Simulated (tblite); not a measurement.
# Run report: C₃H₁₄BCl₂NSi₂, frequency calculation

- system: C₃H₁₄BCl₂NSi₂, SMILES C[N+](C)(C)[B-](Cl)(Cl)[SiH2][SiH3]
- method: GFN2-xTB harmonic vibrations, gas phase (tblite 0.8.0)

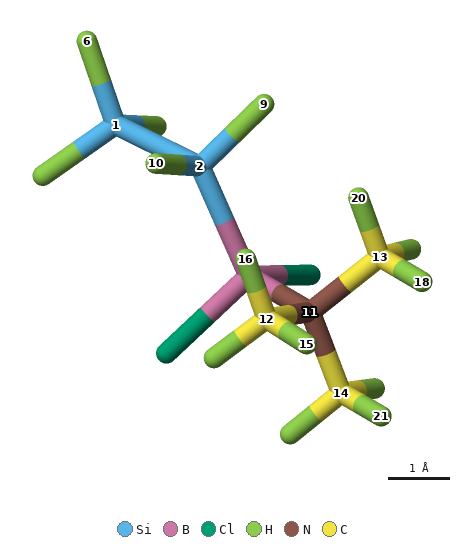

*The input geometry (stick view, seen at a tilt; atoms are numbered from 1 in the order of the input).*

The input
```
{"job": {"kind": "ir", "xc": "GFN2-xTB", "basis": "xTB"}, "charge": 0, "multiplicity": 1}
Si    -1.790036    -0.338691     0.271469
Si     0.149639     0.803530    -0.254825
B      1.792524    -0.314386    -0.061690
Cl     1.690962    -1.793240    -1.192546
Cl     1.951588    -0.907887     1.698162
H     -2.986446     0.463278     0.001202
H     -1.931430    -1.574404    -0.502174
H     -1.849434    -0.713738     1.686341
H      0.039267     1.365927    -1.620511
H      0.242093     2.039092     0.557846
N      3.239780     0.402623    -0.413097
C      3.451345     1.557007     0.468964
C      3.245030     0.862410    -1.807495
C      4.353997    -0.540730    -0.225947
H      4.418340     2.017112     0.261897
H      2.662403     2.288604     0.312403
H      3.418922     1.228037     1.505417
H      4.214554     1.295176    -2.057434
H      3.042555     0.019105    -2.464218
H      2.467724     1.608992    -1.950843
H      5.303473    -0.053508    -0.449151
H      4.216632    -1.394833    -0.885185
H      4.356475    -0.893967     0.802848
```

The first line tells a small driver script what to run in tblite; the rest is the geometry in Å.

Hardware: 1 CPU thread, shared host.

Launched with:
```bash
OMP_NUM_THREADS=1 python <driver script> task.json out
```

Output
```
mode    cm-1     km/mol
  1      21.6      0.93
  2      33.5      0.11
  3      67.0      0.95
  4      78.8      0.05
  5     125.7      0.57
  6     149.0      2.00
  7     200.2      2.47
  8     215.4      4.76
  9     222.8      0.07
 10     239.8     18.47
 11     259.7      0.14
 12     276.2      2.54
 13     305.7      1.19
 14     309.7      0.95
 15     337.4      2.82
 16     360.9     40.47
 17     432.3      0.01
 18     438.9      8.16
 19     450.4     20.45
 20     461.8      1.79
 21     479.5      0.67
 22     508.9      4.56
 23     568.3     11.17
 24     594.2    103.03
 25     656.2      0.77
 26     676.4    602.19
 27     787.3    368.91
 28     801.2     12.14
 29     815.9    152.97
 30     818.0    119.47
 31     844.6    241.40
 32     884.6     76.76
 33    1018.7      9.50
 34    1021.2      3.94
 35    1023.9      1.86
 36    1089.5     12.59
 37    1090.5      7.12
 38    1233.2      0.66
 39    1241.6      5.78
 40    1248.0      2.80
 41    1398.3     25.14
 42    1402.7     17.25
 43    1429.3     60.73
 44    1446.5      0.04
 45    1465.8      9.70
 46    1466.6      0.14
 47    1468.7      9.36
 48    1469.4      3.43
 49    1492.3     51.57
 50    2083.4    454.30
 51    2101.1    232.23
 52    2231.3    402.55
 53    2238.9    355.21
 54    2242.7    143.12
 55    2997.5      4.52
 56    2998.0      4.58
 57    3002.2     77.10
 58    3040.6      0.42
 59    3042.3      1.96
 60    3045.1      2.82
 61    3046.6      1.66
 62    3047.9      7.29
 63    3050.8     12.28
ZPE 440.207  H(298)-E 481.823  G(298)-E 334.760 kJ/mol  S 493.25 J/(mol K)
```

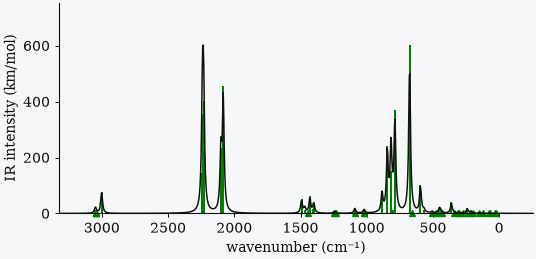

*Harmonic infrared spectrum, unscaled: sticks (degenerate modes added up, dark ones marked on the axis) with a Lorentzian envelope of 16 cm⁻¹ full width, scaled to the tallest stick.*

63 modes from 22 to 3051 cm⁻¹, none imaginary. The strongest line is at 676 cm⁻¹ (602 km/mol).

Results in brief

```json
{"quantity": "outcome", "value": "converged"}
{"quantity": "total energy", "value": "−825.5893 eV"}
{"quantity": "zero-point energy", "value": "105.2120 kcal/mol"}
{"quantity": "wall time", "value": "1.8 s"}
{"quantity": "peak memory", "value": "0.43 GiB"}
```

Hardware: one thread of Arm Neoverse V1. The machine was shared with other jobs.
